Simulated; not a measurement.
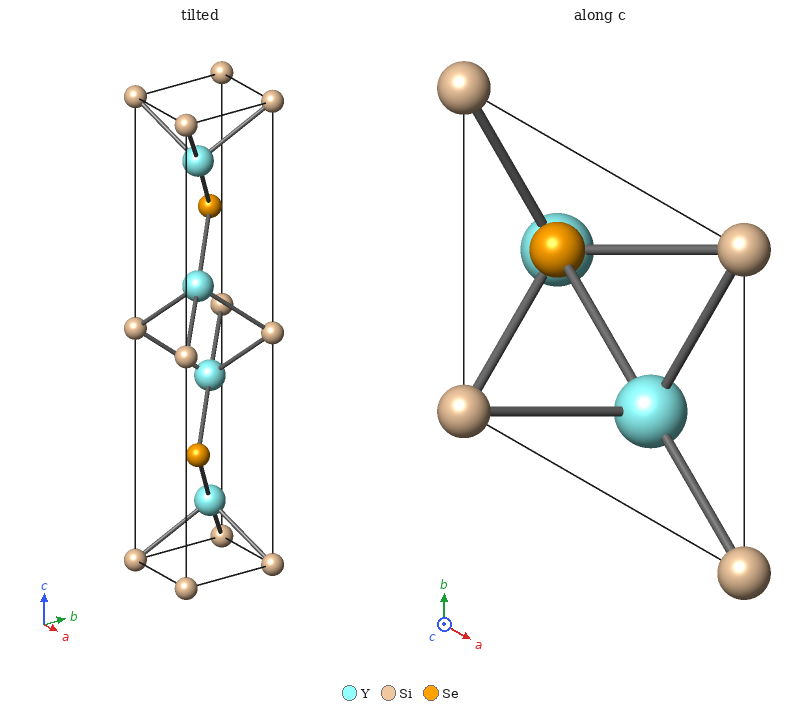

Drawn in the ball-and-stick manner and seen slightly off an axis and along the c axis. The outline marks the conventional unit cell. Cell: a = 4.08 Å, b = 4.08 Å, c = 13.97 Å, α = 90.00°, β = 90.00°, γ = 120.00°.

Starting structure: a random cell made by a generator, so it need not be a real form of the compound. Earlier steps of the study, as a rule a relaxation of our own, may have changed the cell and positions, so they can lie some per cent off the listed ones. The program was used for an electronic-structure calculation on it.

Write a short crystallographic description.

Chemical formula Y2SiSe. The structure has P6_3/mmc (No. 194) symmetry and a primitive hexagonal lattice. It has 8 atoms to the cell (4 Y, 2 Si, 2 Se). The Y atoms are each bonded to three Si and three Se in an octahedral arrangement (about 2.9 Å to Si, 3.0 Å to Se). Each Si atom is coordinated by six Y in an octahedral arrangement at about 2.9 Å. The neighbours of Se are six Y in a trigonal prismatic arrangement at about 3.0 Å. The bonds build a three-dimensional framework.

Results below were computed with DFT PBE, scalar-relativistic, plane waves, PAW; the settings were a plane-wave cutoff of 420 eV, Brillouin-zone sampling on a 12×12×4 mesh, Gaussian smearing of 0.1 eV, no spin polarisation.

Metal or not?

A metal: bands cross the Fermi level.

State the Bader charges by element.

Y +1.65 e; Si -1.93 e; Se -1.37 e.

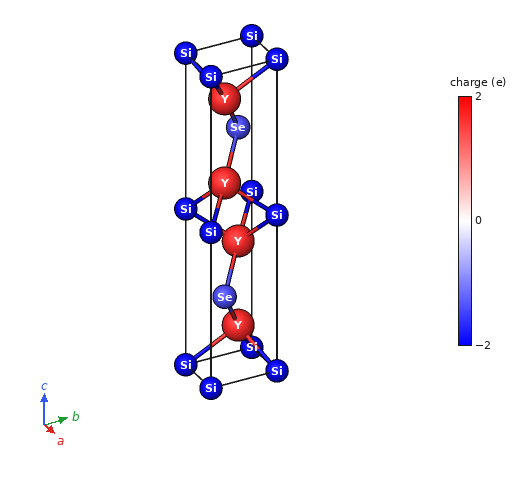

The atoms coloured by those charges. The run's cell of 8 atoms is drawn.

Can this geometry be taken as optimised?

Yes. The largest force is 0.01 eV/Å. The pressure is 0.0 GPa, close to zero.

Run time: the PBE single point behind this (8 atoms in its input) took 2.8 min (wall time) on one thread of Intel Xeon Platinum 8375C (Ice Lake), with a peak memory of 1.2 GiB. The command was `dft run input.yaml --threads 1 --pin off --max-ram 2560MiB --backend cpu --events-out ev --progress --plain --runs-dir out`. The host was shared, and the program was a development build.
